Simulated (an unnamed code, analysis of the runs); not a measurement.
# Scatterers in a linear La chain, part 5 of 5

Which defect blocks the current most, and in which spin?

unnamed code; DFT PBEsol, plane waves, PAW; relaxation of a chain's period (the session's first sound run).

So far, transmission at the energy nearest the Fermi level, one spin: step 5 (the open system, 12 atoms, defect one La replaced by Mg) 1.57; step 7 (transmission between the leads, 12 atoms, defect one atom moved sideways, not …) 3.99; step 10 (the open system, 14 atoms, defect HH set into the chain) 1.09.

## (11) Landauer integrals, 14 atoms

This step: Landauer integrals over the computed T(E), interpolated linearly between its energies (analysis of the runs above).

Numbers from this step:

```yaml
conductance_at_300_k_interpolated_from_t_e: 1.090 G₀
thermopower_at_300_k: 2.752 μV/K
lorenz_number_over_l0: 0.9967
```

T(E) held rigid; rough near sharp steps of T(E). Conductance at 300 K against shift of the leads' level:

```
shift of the leads' level (eV)  conductance at 300 K (G₀)
                          -1.0                    0.00538
                          -0.8                      0.148
                          -0.6                      0.186
                          -0.4                      0.859
                          -0.2                       1.12
                           0.0                       1.09
                           0.2                       1.01
                           0.4                       1.04
                           0.6                       1.18
                           0.8                       1.42
                           1.0                       1.39
                           1.2                      0.751
                           1.4                      0.711
                           1.6                      0.495
```

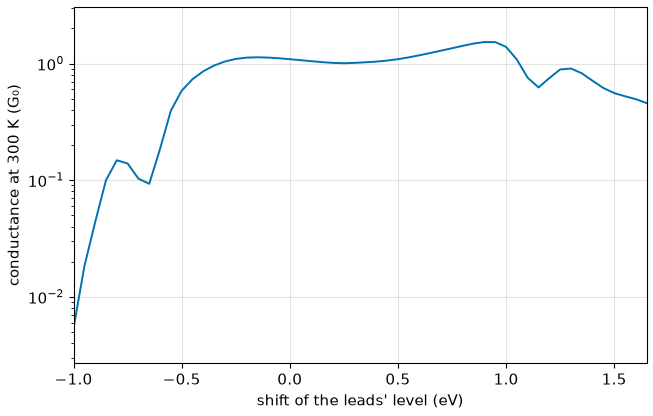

Conductance at 300 K, plotted against shift of the leads' level.

T(E) held rigid; rough near sharp steps of T(E). Thermopower at 300 K against shift of the leads' level:

| shift of the leads' level (eV) | thermopower at 300 K (μV/K) |
| --- | --- |
| -1.00 | -241 |
| -0.75 | 24.6 |
| -0.50 | -41.9 |
| -0.25 | -5.52 |
| 0.00 | 2.75 |
| 0.25 | -0.00664 |
| 0.50 | -4.64 |
| 0.75 | -7.01 |
| 1.00 | 23.6 |
| 1.25 | -12.2 |
| 1.50 | 12.1 |

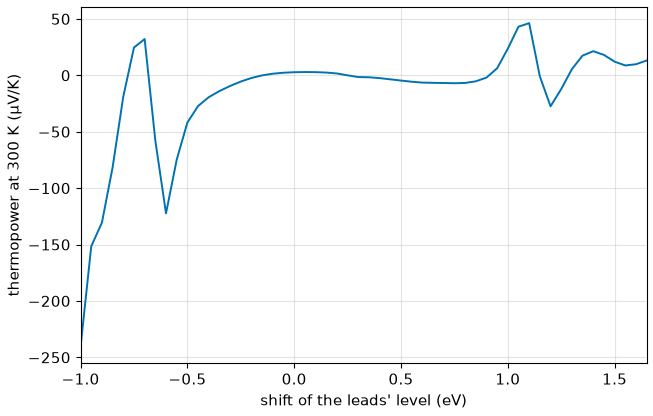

Thermopower at 300 K, plotted against shift of the leads' level.

The two levels move by half the bias each and T(E) is held rigid. Table of current from the zero-bias T(E) by bias:

| bias (V) | current from the zero-bias T(E) (μA) |
| --- | --- |
| 0.000 | 0 |
| 0.100 | 8.44 |
| 0.200 | 16.9 |
| 0.300 | 25.3 |
| 0.400 | 33.6 |
| 0.500 | 41.8 |
| 0.600 | 49.9 |
| 0.700 | 57.7 |
| 0.800 | 65.2 |
| 0.900 | 72.4 |
| 1.000 | 79.1 |
| 1.100 | 85.3 |
| 1.200 | 90.9 |
| 1.300 | 96.1 |
| 1.400 | 101 |
| 1.500 | 107 |
| 1.600 | 113 |
| 1.700 | 119 |
| 1.800 | 125 |
| 1.900 | 131 |
| 2.000 | 137 |

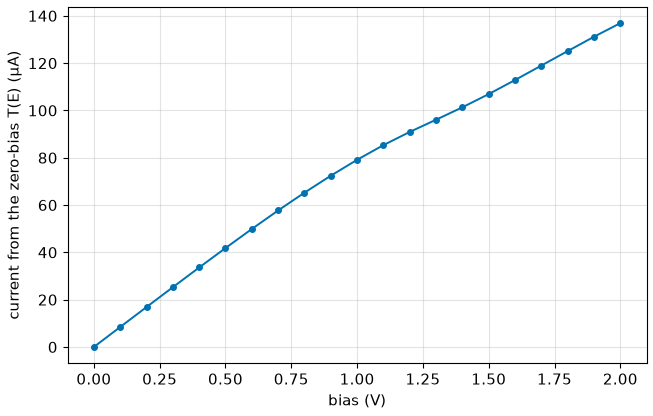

Current from the zero-bias T(E), plotted against bias.

The thermopower is 2.75 μV/K. The Lorenz ratio is 1.00, where the Wiedemann-Franz law gives 1. Moving the level by up to 0.1 eV either way gives 1.4 to 2.9 μV/K.

## (12) The same system on other settings

This step: DFT PBEsol, plane waves, PAW; transmission of a junction in a chain; changed: output.transmission.e_range = [-0.02, 0.02], output.transmission.de = 0.01, scf.max_iter = 80 (unnamed code).

System of this step: linear La chain, one La replaced by Mg. The cell holds 12 atoms: 11 La and 1 Mg. Its edges and angles: a = 7.500 Å, b = 7.500 Å, c = 33.848 Å, α = 90.0°, β = 90.0°, γ = 90.0°. Regions: held atoms, 8 atoms (8 La); free atoms, 4 atoms (3 La and 1 Mg). Vacuum lies along a and b. The structure's axis is c.

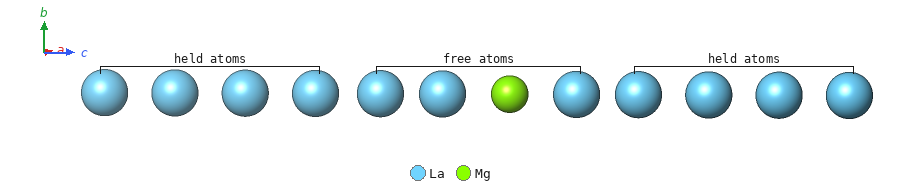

The cell of this step (lanthanum blue, magnesium green).

The input of the transmission run (one La replaced by Mg) is made doubtful on purpose. The ELF is not written this time.

The input, input.yaml:

```yaml
crystal:
  lattice:
    - [7.5, 0.0, 0.0]
    - [0.0, 7.5, 0.0]
    - [0.0, 0.0, 33.8478873055]
  atoms:
    - { symbol: La, position: [0.5, 0.5, 0.0] }
    - { symbol: La, position: [0.5, 0.5, 0.086258184] }
    - { symbol: La, position: [0.5, 0.5, 0.172516367] }
    - { symbol: La, position: [0.5, 0.5, 0.258774551] }
    - { symbol: La, position: [0.5, 0.5, 0.3384084326] }
    - { symbol: La, position: [0.5, 0.5, 0.4145960996] }
    - { symbol: Mg, position: [0.5, 0.5, 0.4970218437] }
    - { symbol: La, position: [0.5, 0.5, 0.579044429] }
    - { symbol: La, position: [0.5, 0.5, 0.654967266] }
    - { symbol: La, position: [0.5, 0.5, 0.741225449] }
    - { symbol: La, position: [0.5, 0.5, 0.827483633] }
    - { symbol: La, position: [0.5, 0.5, 0.913741816] }
kpoints:
  mp_grid: { grid: [1, 1, 4] }
scf:
  occupations: { method: fermi_dirac, width: 0.05 }
  max_iter: 80
hamiltonian:
  xc: pbesol
output:
  transmission:
    e_range: [-0.02, 0.02]
    de: 0.01
    kmesh: [1, 1]
    reduced_basis: true
    leads: [[11, 0]]
  dos: { projected: true, e_range: [-4, 3] }
  write_potential: true
  write_density: true
  volumetric_format: npy
```

Launch:

```bash
$ dft run input.yaml --threads 4 --pin off --max-ram 8192MiB --backend cpu --events-out ev --progress --plain --runs-dir out
```

Numbers of over 12 decimals in the logs are rounded to 6 here.

Log:

```text
[...]
Crystal: 12 atoms, lattice volume = 1903.944 Å³
Basis set: ecut = 420 eV, 37249 PW (Γ)
Bands: 79, of which v1, the nominal top of the filled ones, is band 66 counted from 1 (65 counted from 0)
Symmetry: 8 space group operations
[...]
k-points: 3 of 4 (time reversal used)
[...]
SCF iter   1: F=—  HF=-69659.597062 eV  |F-HF|=—  |Δ(HF+E_count)|=         —  Δρ=1.31e-2  dr2=2.59e1  ethr=1.77e-3  ⟨swp⟩=13.7  Hψ=1527  notcnv=0
[...]
SCF iter  15: F=-69657.665082 eV  HF=-69657.665082 eV  |F-HF|=1.33e-8  |Δ(HF+E_count)|=   1.30e-8  Δρ=6.77e-7  dr2=2.25e-8  ethr=7.63e-11  ⟨swp⟩=16.3  Hψ=816  notcnv=0
SCF 1 converged in 15 iterations: F = -69657.665082 eV  dr2 = 2.25e-8
[...]
transmission: 43 of 258 steps passed
transmission: 86 of 258 steps passed
[...]
transmission: 258 of 258 steps passed
[...]
SCF converged after 15 iterations
Free energy (F): -69657.665082 eV
[...]
Internal energy: -69657.438018 eV  (E = F + TS)
E sigma→0 (E₀):  -69657.551550 eV
Entropy (-TS):   -0.227064 eV (-18.922 meV/atom)
Fermi energy:    0.047981 eV
[...]
--- Band table (eV) ---
  k-point 0: bands = [... 62 lower, -0.2061, -0.1654, 0.0689, 0.0689, 0.0905, 0.2465, 0.2523, 0.2523, ... 9 higher]
  k-point 1: bands = [... 62 lower, -0.1999, -0.0638, 0.0000, 0.0000, 0.0855, 0.2467, 0.3337, 0.3337, ... 9 higher]
  k-point 2: bands = [... 62 lower, -0.1915, -0.0576, -0.0576, 0.0356, 0.1744, 0.1908, 0.2470, 0.3373, ... 9 higher]
--- Transmission ---
  basis      : 497 plane waves across, 43 finite elements along
  points     : 1, standing for a mesh of 1 x 1
[...]
channels       : 4.000000e0 a spin
    conductance    : none, the energies end too early or step too widely for 300 K: set another output.transmission.e_range or a lower de, or, where they end at an eighth of basis.ecutwfc, a higher one
  junction   : crystal 0 to crystal 0, 1.46 to 32.39 Å
    transmission   : 1.584929e0 a spin
[...]
```

The job ended after 35 s (4 threads of Arm Neoverse V2, shared host; peak memory 2.4 GiB; 2 min of CPU time).

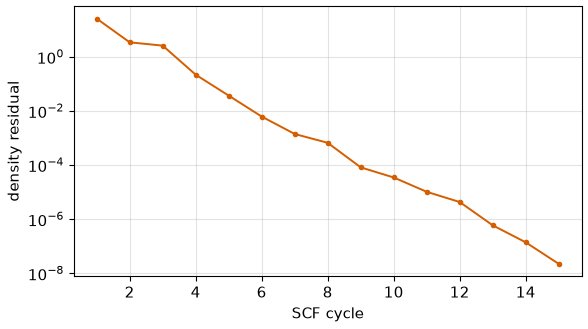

Residual by cycle in this run.

The run finished. A setting was moved off its sound value on purpose, so it serves as a test and not as the result.

The fault put into the input: a range too narrow for a conductance (output.transmission.e_range = [-0.02, 0.02] and output.transmission.de = 0.01).

## (13) What came out

```
conductance of the perfect wire                   : 4.00 G₀
conductance, one La replaced by Mg                : 1.58 G₀
thermopower, one La replaced by Mg                : -12.3 μV/K
conductance, one atom moved sideways, not relaxed : 3.99 G₀
thermopower, one atom moved sideways, not relaxed : -0.0379 μV/K
conductance, HH set into the chain                : 1.09 G₀
thermopower, HH set into the chain                : 2.75 μV/K
```

**Reading.** The lowest conductance comes with HH set into the chain (1.09 G₀) and the highest with one atom moved sideways, not relaxed (3.99 G₀). With one La replaced by Mg, 39 % of the conductance of that run's own lead (4.00 G₀) is left. With one atom moved sideways, not relaxed, 100 % of the conductance of that run's own lead (4.00 G₀) is left, so it scatters little at the Fermi level. With HH set into the chain, 27 % of the conductance of that run's own lead (4.00 G₀) is left. Transport is coherent and elastic here: the atoms are frozen, so scattering by vibrations plays no part. The free region is short: held atoms still bear up to 1.7 eV/Å after a relaxation, and in that cell it isn't centred on the defect. Spin-orbit coupling is left out, which matters for the bands of heavy atoms. A cell with an odd number of electrons ran without spin; a level of the scatterer near the Fermi level could split if spin were allowed. The lead's cell of one atom keeps the chain straight and evenly spaced; a zigzag or dimerised form may lie lower.

[Logs are printed without paths, hosts, clocks, repeated set-up lines and the standing remarks that a program may print on its own settings, such as how far it seeks lower states.]

[Hosts, paths, dates, database ids (printed as entryN), source tags and the programs' standing remarks are cut or masked in the printed files.]
